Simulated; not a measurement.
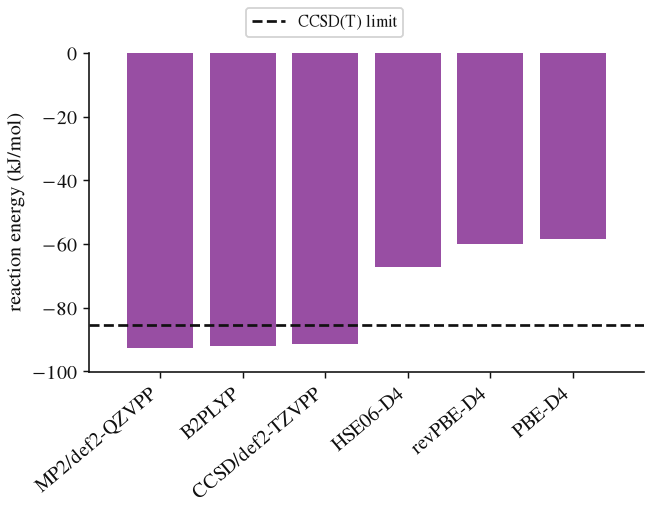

Electronic reaction energy of Si₃H₇OF (O[SiH](F)[SiH2][SiH3]) + SiH₂O (O[SiH]) [singlet] → Si₂H₄O ([SiH]O[SiH3]) [singlet] + Si₂H₅OF (O[SiH](F)[SiH3]) (SMILES in brackets) at several levels (functionals in def2-TZVPP unless a basis is named), isolated molecules at PBE0-D4 triple-zeta geometries, minima by their frequencies, no zero-point or thermal terms. The line is frozen-core CCSD(T) at the basis limit (MP2 extrapolated from triple and quadruple zeta, plus CCSD(T) less MP2 in a smaller set). B2PLYP holds a correlation term that converges slowly with the basis, so part of the distance to the limit is basis error. No dispersion term is added to B2PLYP. The distance of MP2/def2-QZVPP and CCSD/def2-TZVPP to the limit includes basis error.

Q: Which level comes closest to the line (CCSD(T) limit), and which misses most?

A: Closest CCSD/def2-TZVPP (−91.2 kJ/mol), against −85.5 kJ/mol; farthest PBE-D4 (−58.4 kJ/mol).

Q: What do zero-point energy and temperature add?

A: Zero-point change −5.3 kJ/mol; at 298.15 K and 1 bar the CCSD(T) limit plus thermal terms gives an enthalpy of reaction of −91.6 and a free energy of −91.9 kJ/mol (harmonic PBE0-D4 modes, ideal gas).

Note: one conformer of each flexible molecule.
